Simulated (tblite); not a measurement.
**Polarizability calculation, with input and output: CH3ClGeO**

System: CH3ClGeO, SMILES O=[CH][GeH2][Cl].
Method: GFN1-xTB, R-SCC (tblite 0.8.0).

The geometry comes from this level: GFN2-xTB.

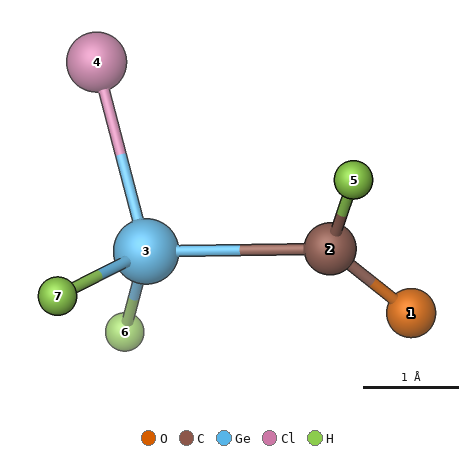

The input geometry (ball-and-stick view, seen at a tilt; atoms are numbered from 1 in the order of the input). Sticks mark near contacts. Bond lengths as drawn: Cl–Ge 2.10 Å, C–Ge 2.02 Å, C–H 1.11 Å, C–O 1.19 Å and Ge–H 1.51 to 1.52 Å.

Input (job.py)
```python
# GFN1-xTB finite-field polarizability
import json
import numpy as np
from tblite.interface import Calculator
from tblite.library import ffi
from tblite.interface import symbols_to_numbers

symbols = list(map(str, np.loadtxt("start.xyz", skiprows=2, usecols=0, dtype=str, ndmin=1)))
numbers = np.array(symbols_to_numbers(symbols))
positions = np.loadtxt("start.xyz", skiprows=2, usecols=(1, 2, 3), ndmin=2) / 0.5291772

def dipole(field):
    xtb = Calculator("GFN1-xTB", numbers, positions, charge=0, uhf=0)
    xtb.set("verbosity", 0)
    xtb.set("accuracy", 0.1)
    xtb.add("electric-field", ffi.new("double[3]", list(field)))
    return xtb.singlepoint()

F = 0.0001  # field step, atomic units
res = dipole([0.0, 0.0, 0.0])
alpha = np.array([(dipole(F * v).get('dipole') - dipole(-F * v).get('dipole')) / (2 * F) for v in np.eye(3)])
print(f"E = {res.get('energy'):.8f} Eh")
print("polarizability tensor (bohr^3)")
for row in alpha:
    print("".join(f"{v:12.4f}" for v in row))
w = np.linalg.eigvalsh((alpha + alpha.T) / 2)
print("principal values", np.round(w, 3), " isotropic %.3f" % w.mean())
out = {k: np.asarray(res.get(k)).tolist() for k in ("energy", "gradient", "charges", "dipole", "orbital-energies", "orbital-occupations")}
out.update(symbols=symbols, positions=(positions * 0.529177210903).tolist(), alpha=alpha.tolist())
json.dump(out, open("results.json", "w"))
```

File start.xyz
```
7

O      0.348560    -1.760530     1.245070
C      0.243490    -1.208010     0.191590
Ge    -0.018660     0.784550    -0.017630
Cl    -1.724720     1.035400    -1.220480
H      0.252800    -1.788170    -0.756690
H     -0.231180     1.482370     1.305670
H      1.129710     1.454390    -0.747530
```

Hardware: 1 thread of Intel Xeon @ 2.70GHz, 189 GiB of memory available, shared host.

Command:
```bash
python job.py
```

Log
```
E = -14.36030706 Eh
polarizability tensor (bohr^3)
     60.6670     -4.2823      8.6928
     -4.2823     60.4938     -6.5287
      8.6929     -6.5286     58.7641
principal values [50.394 56.472 73.059]  isotropic 59.975
```

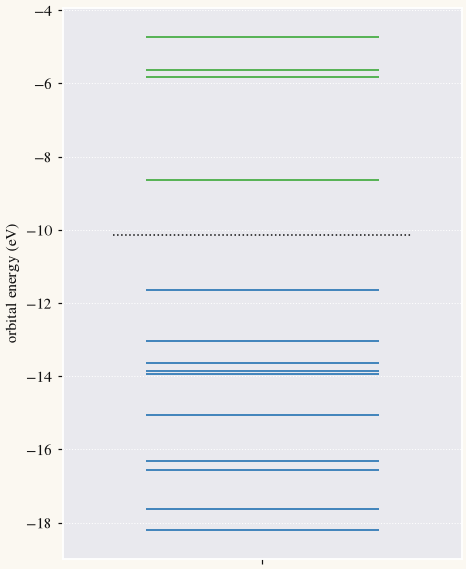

Orbital energies near the frontier; the dotted line parts filled from empty levels, and levels within 0.02 eV of each other stand side by side. Highest filled −11.65 eV, lowest empty −8.64 eV, 3.01 eV apart.

Summary

| quantity | value |
| --- | --- |
| outcome | converged |
| total energy | −14.360307 hartree |
| basis functions | 32 |
| largest force | 0.922 eV/Å |
| HOMO | −11.65 eV |
| LUMO | −8.64 eV |
| dipole moment | 2.33 D |
| peak memory | 0.066 GiB |

Notes

Settings noted for this run: displacement.

The tblite run behind this (7 atoms in its input) needed 0.24 s of wall time on one thread of Intel Xeon at 2.7 GHz. The machine was shared with other jobs.
